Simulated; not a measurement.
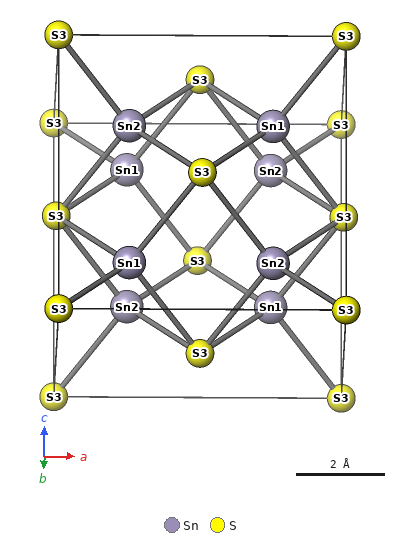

**Figure 1.** The structure (ball-and-stick view of the cell 4 times as large as that of the calculation, set on its symmetry axes, seen at an oblique angle; atoms are numbered from 1 in the order of the input). Near neighbours in the crystal (not all of them lie inside the picture): Sn has 4 S at 2.85 Å; S has 8 Sn at 2.85 Å.

# Single-point calculation of Sn$_{2}$S

The run: single-point calculation of Sn$_{2}$S (Fm-3m, 3 atoms in the cell). Method and program: DFT PBE, scalar-relativistic, plane waves, PAW, no spin polarisation.

The structure was made by swapping elements on the sites of another compound; it need not be a known phase. It belongs to a series of runs on one base structure; here: anti-fluorite type (Fm-3m, No. 225). Figures and captions count atoms from 1; the log counts them from 0 in places.

## Input file
```yaml
crystal:
  lattice:
    - [0.0, 3.2858960473, 3.2858960473]
    - [3.2858960473, 0.0, 3.2858960473]
    - [3.2858960473, 3.2858960473, 0.0]
  atoms:
    - { symbol: Sn, position: [0.25, 0.25, 0.25] }
    - { symbol: Sn, position: [0.75, 0.75, 0.75] }
    - { symbol: S, position: [0.0, 0.0, 0.0] }
basis:
  ecutwfc: 420
kpoints:
  mp_grid: { grid: [6, 6, 6] }
hamiltonian:
  xc: pbe
scf:
  occupations: { method: gaussian, width: 0.1 }
  lower_state_search: "off"
output:
  forces: true
  stress: true
  eigenvalues: true
```

Run on 1 thread of Intel Xeon (Sapphire Rapids), 192 GiB of memory available, shared host.

Run as:
```bash
dft run input.yaml --threads 1 --pin off --max-ram 2560MiB --backend cpu --events-out ev --progress --plain --runs-dir out
```

## What the program printed
```
Engine: dft, x86_64-unknown-linux-gnu
Pseudopotentials: kind: paw
Pseudopotential: Sn, paw, valence charge 14, recommended cutoff 420 eV (normal), Sn.paw
Pseudopotential: S, paw, valence charge 6, recommended cutoff 420 eV (normal), S.paw
Functional definition: PBE
  parameter kappa = 0.804
  parameter beta = 0.06672455060314922
  exchange = pbe_x(kappa = kappa, mu = beta*pi^2/3)
  correlation = pbe_c(beta = beta)
Crystal: 3 atoms, lattice volume = 70.956 Å³
Basis set: ecut = 420 eV, 1411 PW (Γ), exchange–correlation on 64×64×64 points (8 copies of the dense FFT grid, shifted against one another)
Bands: 21, of which v1, the nominal top of the filled ones, is band 17 counted from 1 (16 counted from 0)
Symmetry: 48 space group operations
Space group: Fm-3m (ITA 225), of the structure as read, at distance tolerance 4.1e-5 Å
k-points: 16 of 216
Non-local potential: Sn, projectors of the file, l = 0: 2, l = 1: 2, l = 2: 2, l = 3: 2
Non-local potential: S, projectors of the file, l = 0: 2, l = 1: 2, l = 2: 2
PAW form: soft (Blöchl's): semilocal exchange-correlation on the pseudo side does not see the compensation charge
PAW one-centre angular grid: Sn, 590 points (default); XC on 64 Gauss nodes
PAW one-centre angular grid: S, 110 points (default); XC on 64 Gauss nodes
Initial density: superposition of atomic densities (neutral atoms: chi_scale 0, normalization atom), corrected by the library's trained network
Initial wavefunctions: pseudopotential atomic-orbital guess
Functional: x = pbe(κ = 0.804, μ = 0.2195149727645171), c = pbe(β = 0.06672455060314922)
SCF iter   1: F=—  HF=-12949.328018 eV  |F-HF|=—  |Δ(HF+E_count)|=         —  Δρ=2.25e-3  dr2=7.53e-3  ethr=1.77e-3  ⟨swp⟩=5.8  Hψ=1625  notcnv=0
preconditioner: auto → Kerker (q_TF=auto, 2.413 Å⁻¹)  [metal: Δε(μ)=0.038 eV  Ē_g=17.511 eV  σ=0.100 eV  W_gap=0.21  n_scr=14 (ndim 8)  ℏωp=25.7 eV  f_vac=0.002  D(μ)=4.40/eV (n_scr^D=58)]
SCF iter   2: F=—  HF=-12949.325411 eV  |F-HF|=—  |Δ(HF+E_count)|=   2.61e-3  Δρ=9.38e-4  dr2=9.01e-4  ethr=2.21e-5  ⟨swp⟩=2.9  Hψ=746  notcnv=0
SCF iter   3: F=—  HF=-12949.325376 eV  |F-HF|=—  |Δ(HF+E_count)|=   3.52e-5  Δρ=2.75e-4  dr2=5.25e-5  ethr=2.65e-6  ⟨swp⟩=2.9  Hψ=627  notcnv=0
SCF iter   4: F=—  HF=-12949.325369 eV  |F-HF|=—  |Δ(HF+E_count)|=   6.89e-6  Δρ=1.31e-4  dr2=1.00e-5  ethr=1.54e-7  ⟨swp⟩=2.3  Hψ=407  notcnv=0
SCF iter   5: F=—  HF=-12949.325374 eV  |F-HF|=—  |Δ(HF+E_count)|=   4.85e-6  Δρ=2.04e-5  dr2=3.44e-7  ethr=2.95e-8  ⟨swp⟩=2.1  Hψ=477  notcnv=0
SCF iter   6: F=-12949.325374 eV  HF=-12949.325374 eV  |F-HF|=1.76e-8  |Δ(HF+E_count)|=   2.06e-7  Δρ=5.63e-6  dr2=4.42e-8  ethr=2.94e-10  ⟨swp⟩=6.1  Hψ=1480  notcnv=0
SCF 1 converged in 6 iterations: F = -12949.325374 eV  dr2 = 4.42e-8
  greatest PAW one-centre occupation: 0.992 electrons in one spin orbital (limit 2), on the Sn atom at site 1 (counted from 0), in its partial waves of l = 2
SCF converged after 6 iterations
Free energy (F): -12949.325374 eV
Harris-Foulkes:  -12949.325374 eV  (|F-HF|=1.76e-8)
Internal energy: -12949.302798 eV  (E = F + TS)
E sigma→0 (E₀):  -12949.314086 eV
Entropy (-TS):   -0.022576 eV (-7.525 meV/atom)
Fermi energy:    10.645290 eV
--- Per-component energies (eV) ---
  E_band       = -155.142793
  E_kinetic    = 482.437990
  E_local      = -1887.704121  (includes V_loc(G=0)·N_el)
  E_nonlocal   = -36.145701
  E_hartree    = 1138.132222
  E_xc         = -865.238361
  E_vxc        = -282.958705  (∫ρ·V_xc dr)
  E_paw        = -8867.736916  (= ΣΔE_a)
  E_vpaw       = -707.041856  (= ΣTr[D̂ρ^β])
  E_aug_tail   = 0.000001  (compensation charges beyond the density's cutoff)
  E_ewald      = -2913.047911
  E_smearing   = -0.022576  (= −TS)
  E_closure    = -0.000000  (closes the sum)
  Σ components = -12949.325374   (vs F -12949.325374, Δ=0.00e0)
--- Forces (eV/Å), atoms counted from 1 ---
  atom   1  Sn    -0.00000000     0.00000000     0.00000000
  atom   2  Sn    -0.00000000     0.00000000    -0.00000000
  atom   3  S     -0.00000000     0.00000000     0.00000000
  max |Σ_I F_I| component: 9.25e-18 eV/Å
--- Stress (GPa, compression-positive) ---
       10.425419      -0.000000      -0.000000
        0.000000      10.425419       0.000000
        0.000000       0.000000      10.425419
  P = ⅓ Tr σ = 10.4254 GPa (104.254 kbar)
--- Band table (eV; the first three rows and the last of 16) ---
  k-point 0: bands = ["-11.2158", "-11.2158", "-11.1365", "-11.1365", "-11.1365", "-11.0062", "-11.0062", "-11.0062", "-10.9277", "-10.9277", "-4.2379", "3.5785", "6.6217", "6.6217", "6.6217", "7.5567", "9.2855", "9.2855", "9.2855", "14.5838", "14.5838"]
  k-point 1: bands = ["-11.1973", "-11.1973", "-11.1309", "-11.1266", "-11.1266", "-11.0146", "-11.0137", "-11.0137", "-10.9476", "-10.9476", "-4.0691", "3.0364", "5.7616", "6.3931", "6.3931", "7.6781", "9.6926", "9.6926", "11.0868", "13.6468", "13.6468"]
  k-point 2: bands = ["-11.1461", "-11.1461", "-11.1128", "-11.1005", "-11.1005", "-11.0384", "-11.0349", "-11.0349", "-11.0014", "-11.0014", "-3.6676", "1.9981", "4.5682", "6.0655", "6.0655", "9.1854", "10.1626", "10.1626", "12.0617", "13.5557", "13.5557"]
  k-point 15: bands = ["-11.1751", "-11.1452", "-11.1335", "-11.0885", "-11.0640", "-11.0593", "-11.0430", "-11.0231", "-11.0146", "-10.9673", "-3.1199", "1.7373", "2.8774", "4.5900", "7.2447", "8.9187", "9.6983", "11.3508", "13.2660", "14.0630", "15.3043"]
```

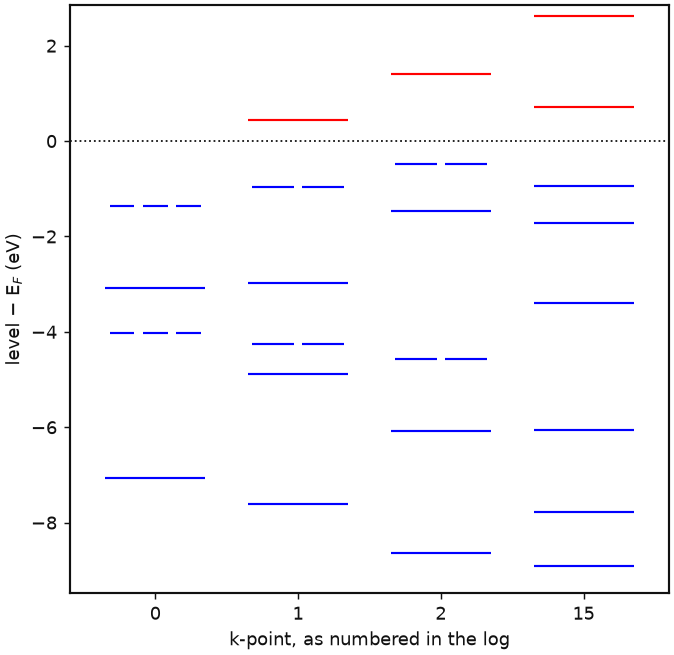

**Figure 2.** Kohn–Sham levels near the Fermi level (dotted) at the few k-points that the log prints; levels within 0.02 eV of each other stand side by side. The system is metallic on the full mesh.

## Summary

```json
{"quantity": "outcome", "value": "converged"}
{"quantity": "space group (tolerance 0.01 Å)", "value": "Fm-3m (225)"}
{"quantity": "electrons treated", "value": "34"}
{"quantity": "free energy", "value": "−12949.3254 eV"}
{"quantity": "Fermi energy", "value": "10.645 eV"}
{"quantity": "gap on the k-point mesh", "value": "none (metallic)"}
{"quantity": "pressure", "value": "10.43 GPa"}
{"quantity": "largest force (length of the vector)", "value": "under 0.001 eV/Å"}
{"quantity": "wall time", "value": "1.8 s"}
{"quantity": "peak memory", "value": "0.36 GiB"}
```

## Remarks

The cell is under a pressure of 10.4 GPa at this level, so it is not at its equilibrium volume.
